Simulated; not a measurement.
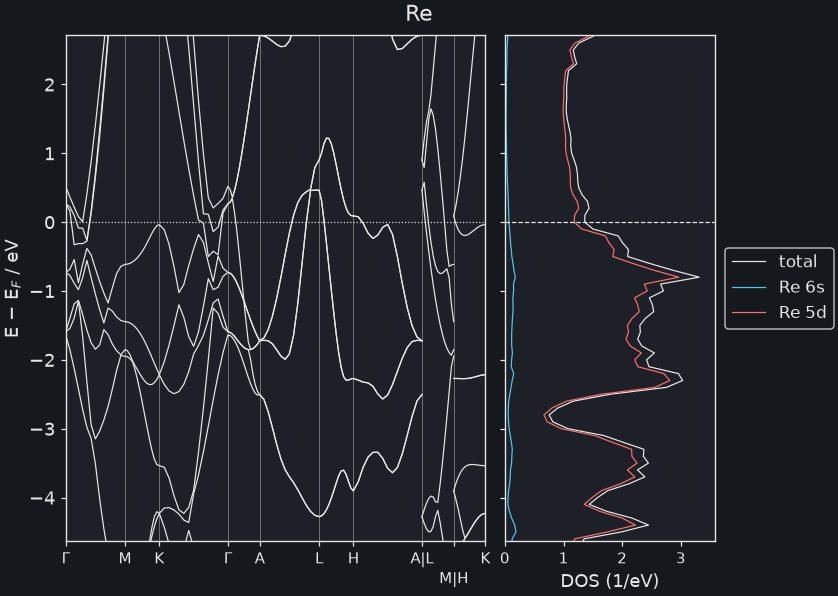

Band structure and density of states. Energies are counted from the Fermi level. The partial curves are projected on Löwdin-orthogonalised atomic shells.

Q: Which Bravais lattice do the labels of the path belong to?

A: A hexagonal (primitive) lattice: the path Γ–M–K–Γ–A–L–H–A|L–M|H–K runs through the special points of its Brillouin zone.

System: Re, space group P6_3/mmc, 2 atoms in the cell, hcp type.

```
Re
1.0
     2.75782    0.00000    0.00000
    -1.37891    2.38834    0.00000
     0.00000    0.00000    4.46257
Re
2
Direct
  0.33333 0.66667 0.75000
  0.66667 0.33333 0.25000
```

Level of theory: DFT r2SCAN, scalar-relativistic, plane waves, PAW, no spin polarisation, 18×18×10 k mesh.

Q: Is there a gap at the Fermi level?

A: A metal: bands cross the Fermi level along this path.

Q: What is the density of states at the Fermi level?

A: The density of states at the Fermi level is about 1.5 per eV and cell (mean within 0.25 eV), or 0.76 per atom.

Q: Which states dominate at the Fermi level?

A: By projected weight, the states within 0.3 eV of the Fermi level are Re 5d almost alone.

Spin-orbit coupling is left out, which matters for Re.

Run time: a run of the r2SCAN single point behind this (2 atoms in its input) needed 39 s (wall time) on 2 threads (processor not recorded). The program was a development build.
